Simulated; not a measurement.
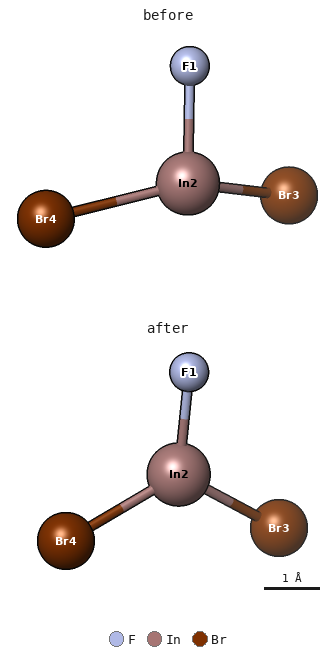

The structure of InBr$_{2}$F (coarse preliminary run) before (top) and after (bottom) a relaxation, at one scale.

Style: ball-and-stick. Shown from a free direction.

The start comes from a force field.

Method: RKS PBE-D4/def2-SVP. Settings: force threshold 0.03 eV/Å; at most 200 steps.

Question: Describe what moved and what it gained.

Answer: The energy falls by 86.8 kJ/mol in 5 accepted moves (6 points after the start). Largest force component: 3.1 eV/Å at the start, 0.00051 eV/Å at the end. The line search rejected the trial step at point 5 of the run, counted from 0. The atom that moves furthest after the best rigid fit is In2 (0.47 Å). Largest moves by element: In 0.47 Å, Br 0.42 Å, F 0.24 Å. Among the contacts that change: In2–Br4 2.736 → 2.473 Å, F1–In2 2.152 → 1.967 Å. Among the angles between lasting bonds that change: Br3–In2–Br4 146.1° → 124.4°, F1–In2–Br3 97.9° → 117.8°, F1–In2–Br4 103.3° → 117.8°. The run took roughly 29 core-seconds on a shared host.
